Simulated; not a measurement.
# Zr2AuO3: a trial structure relaxed

Aim: relax Zr2AuO3 from this start, CsAu3S2 type (P-3m1, No. 164), and see where it ends.

Program: an electronic-structure code. Level of theory: DFT PBE, scalar-relativistic, plane waves, PAW. These are calculated values, not measurements.

1 further run of the same task is left out (set aside as unsound or not needed).

## 1. Starting point

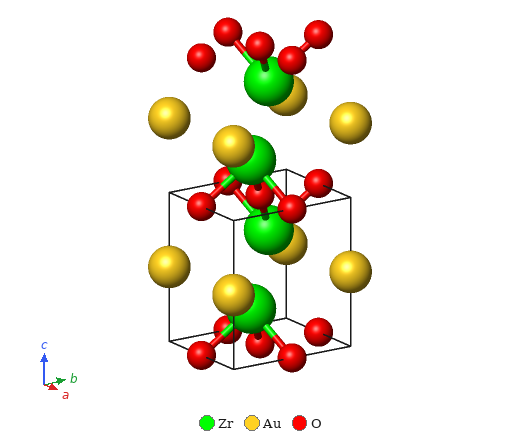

Start, viewed slightly off an axis; zirconium green, gold amber, oxygen red. 1×1×2 cells are drawn. Atoms on the faces are drawn again on the opposite ones.

As a file:

```cif
data_structure
_symmetry_space_group_name_H-M 'P-3m1'
_symmetry_Int_Tables_number 164
_cell_length_a 4.9503
_cell_length_b 4.9503
_cell_length_c 4.0613
_cell_angle_alpha 90.000
_cell_angle_beta 90.000
_cell_angle_gamma 120.000
_cell_volume 86.19
loop_
_atom_site_label
_atom_site_type_symbol
_atom_site_symmetry_multiplicity
_atom_site_Wyckoff_symbol
_atom_site_fract_x
_atom_site_fract_y
_atom_site_fract_z
_atom_site_occupancy
Zr1 Zr 2 d 0.66667 0.33333 0.29300 1
Au1 Au 1 b 0.00000 0.00000 0.50000 1
O1 O 3 e 0.50000 0.00000 0.00000 1
```

## 2. Probe: one point at the start

input.yaml reads:

```yaml
crystal:
  lattice:
    - [4.9503404699, 0.0, 0.0]
    - [-2.475170235, 4.2871206043, 0.0]
    - [0.0, 0.0, 4.061325639]
  atoms:
    - { symbol: Zr, position: [0.6666666667, 0.3333333333, 0.293] }
    - { symbol: Zr, position: [0.3333333333, 0.6666666667, 0.707] }
    - { symbol: Au, position: [0.0, 0.0, 0.5] }
    - { symbol: O, position: [0.5, 0.0, 0.0] }
    - { symbol: O, position: [0.0, 0.5, 0.0] }
    - { symbol: O, position: [0.5, 0.5, 0.0] }
basis:
  ecutwfc: 420
kpoints:
  mp_grid: { grid: [6, 6, 4] }
hamiltonian:
  xc: pbe
scf:
  occupations: { method: gaussian, width: 0.1 }
  lower_state_search: "off"
output:
  forces: true
  stress: true
  eigenvalues: true
```

Started as:

```
dft run input.yaml --threads 1 --pin off --max-ram 2560MiB --backend cpu --events-out ev --progress --plain --runs-dir out
```

The program printed, cut to the lines that bear on the results:

```text
Warning: RAYON_NUM_THREADS=1 ignored (pool sized by the plan → 1); use --threads N
[...]
Pseudopotentials: kind: paw
Pseudopotential: Zr, paw, valence charge 12, recommended cutoff 420 eV (normal), Zr.paw
Pseudopotential: Au, paw, valence charge 19, recommended cutoff 420 eV (normal), Au.paw
Pseudopotential: O, paw, valence charge 6, recommended cutoff 420 eV (normal), O.paw
Functional definition: PBE
[...]
Crystal: 6 atoms, lattice volume = 86.192 Å³
Basis set: ecut = 420 eV, 1675 PW (Γ), exchange–correlation on 72×72×60 points (8 copies of the dense FFT grid, shifted against one another)
Bands: 37, of which v1, the nominal top of the filled ones, is band 31 counted from 1 (30 counted from 0)
Symmetry: 12 space group operations
[...]
SCF converged after 7 iterations
Free energy (F): -23221.318902 eV
[...]
E sigma→0 (E₀):  -23221.312489 eV
Entropy (-TS):   -0.012826 eV (-2.138 meV/atom)
Fermi energy:    13.761342 eV
[...]
--- Forces (eV/Å), atoms counted from 1 ---
  atom   1  Zr     0.00000000    -0.00000000     3.34121390
  atom   2  Zr    -0.00000000     0.00000000    -3.34121390
  atom   3  Au     0.00000000     0.00000000     0.00000000
  atom   4  O      0.00000000    -0.00000000     0.00000000
  atom   5  O     -0.00000000     0.00000000     0.00000000
  atom   6  O      0.00000000     0.00000000     0.00000000
[...]
--- Stress (GPa, compression-positive) ---
       39.993700       0.000000       0.000000
        0.000000      39.993700      -0.000000
        0.000000      -0.000000      19.444523
  P = ⅓ Tr σ = 33.1440 GPa (331.440 kbar)
--- Band table (eV; the first three rows and the last of 24) ---
[...]
```

Run time: 2.1 s. Hardware: 1 thread of Intel Xeon 6975P-C (Granite Rapids), shared host; peak memory 0.44 GiB.

From the probe: pressure 33.1 GPa, largest force 3.34 eV/Å, gap on this mesh none (metal). Stress or forces are large, so a loose relaxation on a coarse mesh comes first.

(Part 1 of 4 ends here.)
